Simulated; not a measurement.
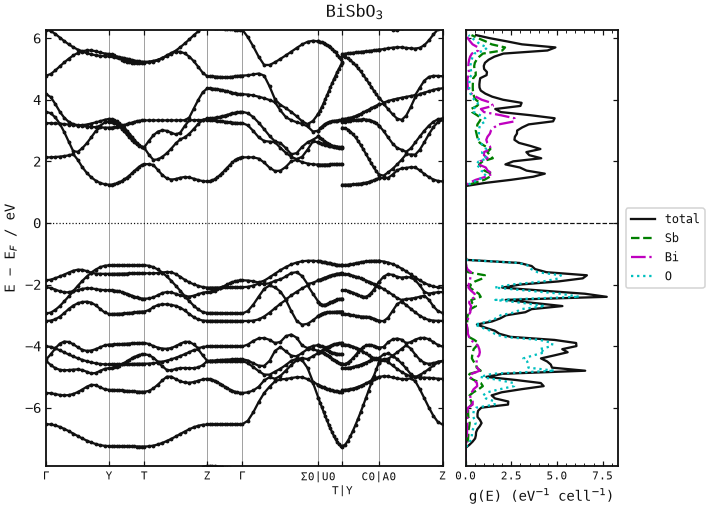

Band structure and density of states. Energies are counted from the Fermi level. The partial curves are projected on Löwdin-orthogonalised atomic shells.

Structure: BiSbO₃, space group Fmm2, 5 atoms in the cell.

Level of theory: DFT PBE, scalar-relativistic, plane waves, PAW, no spin polarisation, 8×8×8 k mesh, 420 eV cutoff, Gaussian smearing of 0.02 eV.

### What does the band structure say about the gap?

A semiconductor. The gap along this path is 2.47 eV and indirect, from the valence-band top between Γ and Σ0 to the conduction-band bottom at Y; the smallest direct gap is 2.55 eV, between Y and C0.

### What are the direct gaps at T, Y and Γ?

The direct gaps are 3.28 eV at T, 2.62 eV at Y and 3.99 eV at Γ.

The structure is an invented one, so it need not be a known or stable phase. Spin-orbit coupling is left out, which matters for Bi and Sb.

The PBE single point behind this (5 atoms in its input) took 2.8 min on one thread of Intel Xeon at 2.7 GHz, with a peak memory of 0.88 GiB. The host was shared with other jobs. The program was a development build.
